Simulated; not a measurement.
## Electronic structure of CH4B (SMILES B[CH2]) (doublet) in real space

The calculation's input:

```
crystal:
  periodic: [false, false, false]
  atoms:
    - {symbol: C, position_ang: [-0.933404, -0.100235, 0.049493]}
    - {symbol: B, position_ang: [0.409007, -0.411989, -0.601891]}
    - {symbol: H, position_ang: [-1.323318, 0.927076, 0.172274]}
    - {symbol: H, position_ang: [0.908786, 0.366355, -1.397047]}
    - {symbol: H, position_ang: [-1.610494, -0.880123, 0.444059]}
    - {symbol: H, position_ang: [1.002833, -1.444314, -0.338007]}
basis:
  gaussian: {orbitals: def2-TZVPD}
magnetization: {spin_polarized: true, initial_magnetization: 1}
hamiltonian: {xc: pbe0}
output: {forces: true, orbitals: {seedname: orbitals}}
```

Run with:

```sh
dft run input.yaml --threads 1 --pin off --max-ram 2610MiB --events-out events.jsonl --progress --plain --runs-dir runs
```

Geometry: PBE-D3(BJ)/def2-SVP.

All numbers below come from isolated molecule in a Gaussian basis; Kohn-Sham density functional theory, functional PBE0.

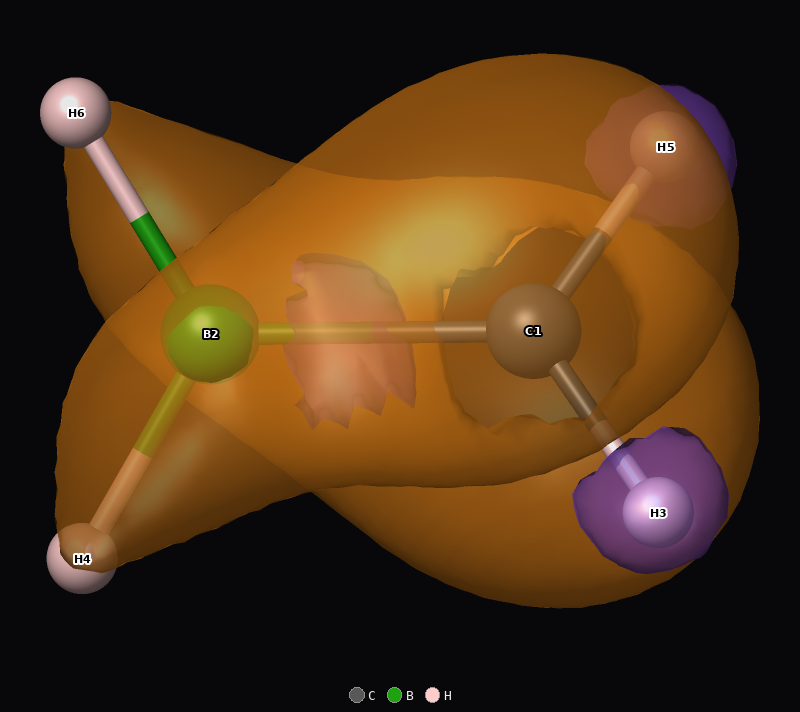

Figure 1. Isosurfaces of the spin density (α minus β) at +0.02 (orange) and −0.02 e/Å³ (purple), seen across its widest extent.

### Where is the unpaired spin?

The unpaired spin (1 electron) lies mostly on C1 (about 0.7) and B2 (about 0.2), in electrons by Hirshfeld's partition.

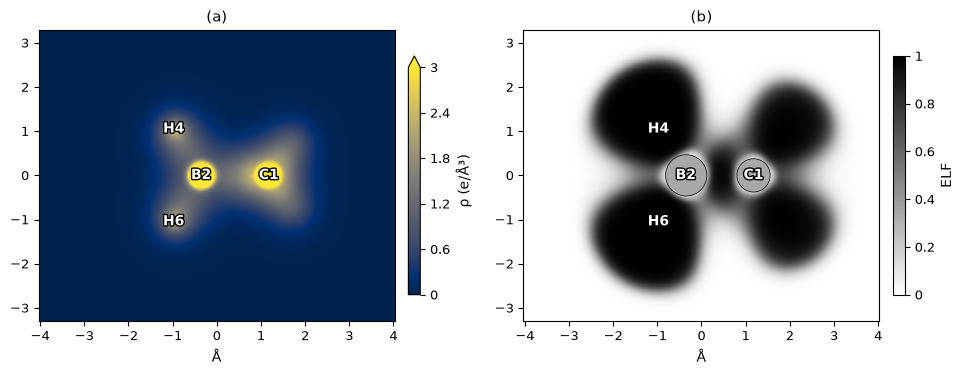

Figure 2. (a) total electron density; (b) electron localisation function on the plane of atoms C1, B2 and H4. Grey discs cover the atomic cores in the ELF map.

### What does the map show?

- The plane passes through C, B and H nuclei.
- C–B (1.52 Å): ρ at the midpoint is about 1.5 e/Å³; the ELF peaks at about 0.95 between the atoms: a covalent bond.
- B–H (1.22 Å): ρ at the midpoint is about 1.2 e/Å³; the ELF climbs to about 1 towards the hydrogen, as it does in any bond to H; an ordinary covalent bond to hydrogen.

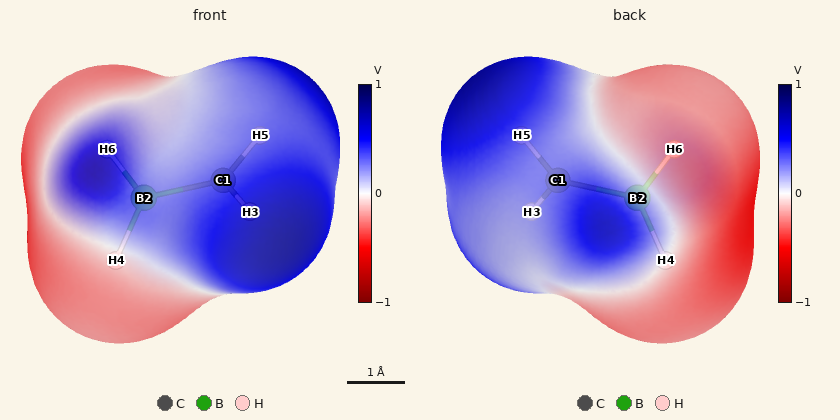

Figure 3. The molecular electrostatic potential painted on the density surface at 0.001 e/bohr³, seen from the front and from behind; red is negative and blue positive.

### Describe the electrostatic potential map.

The most negative region (about −0.5 V) lies over H6, the most positive (about +0.8 V) over H3 and H5.

### What dipole moment does the calculation give?

Its dipole moment is 1.16 D.

The run behind this (6 atoms in its input) took 4.5 s of wall time on one thread of Arm Neoverse N1. The host was shared, and the program was a development build.
